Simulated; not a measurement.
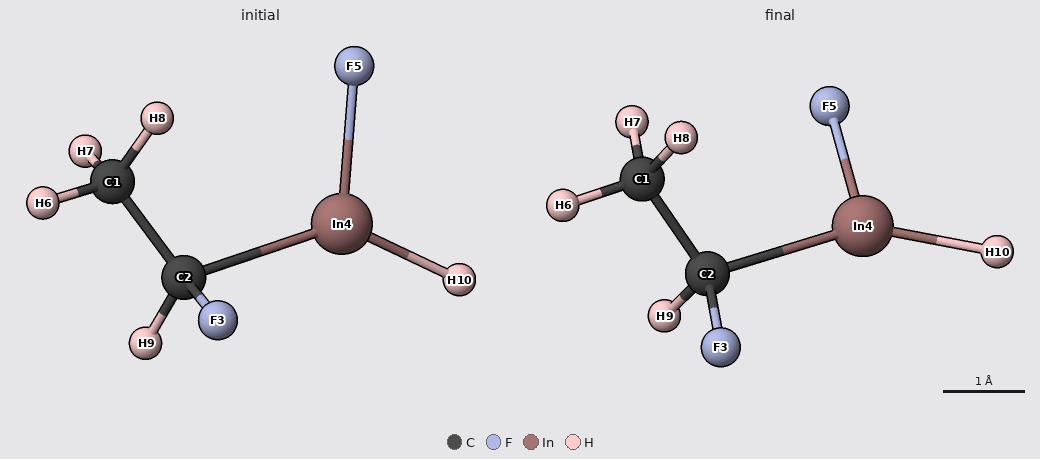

The structure of C$_{2}$H$_{5}$F$_{2}$In before (left) and after (right) a relaxation, at one scale.

A ball-and-stick model, seen at a tilt.

The start comes from GFN2-xTB.

Computed with an electronic-structure code, RKS PBE0-D4/def2-TZVP. (force threshold 0.005 eV/Å; at most 150 steps)

Q: Summarise the run.

A: F5 moves most after the best rigid fit: 1.48 Å. Largest moves by element: F 1.48 Å, H 0.90 Å, C 0.23 Å, In 0.11 Å. Some distances before and after: C2–In4 2.287 → 2.174 Å, In4–H10 1.748 → 1.703 Å, C2–F3 1.388 → 1.395 Å, C1–C2 1.503 → 1.507 Å. Among the angles between lasting bonds that change: F3–C2–In4 102.4° → 110.2°, In4–C2–H9 112.8° → 107.3°, C2–In4–H10 139.6° → 144.5°. Among other motions, groups turn about C2–In4 by about 60°. After 28 accepted moves (29 points after the start) the energy has fallen by 0.105 eV. Largest force component: 0.92 eV/Å at the start, 0.0046 eV/Å at the end. The line search rejected the trial step at point 12 of the run, counted from 0. The run took 42 s on 4 threads of AMD EPYC 9R45 96-Core, on a shared host.
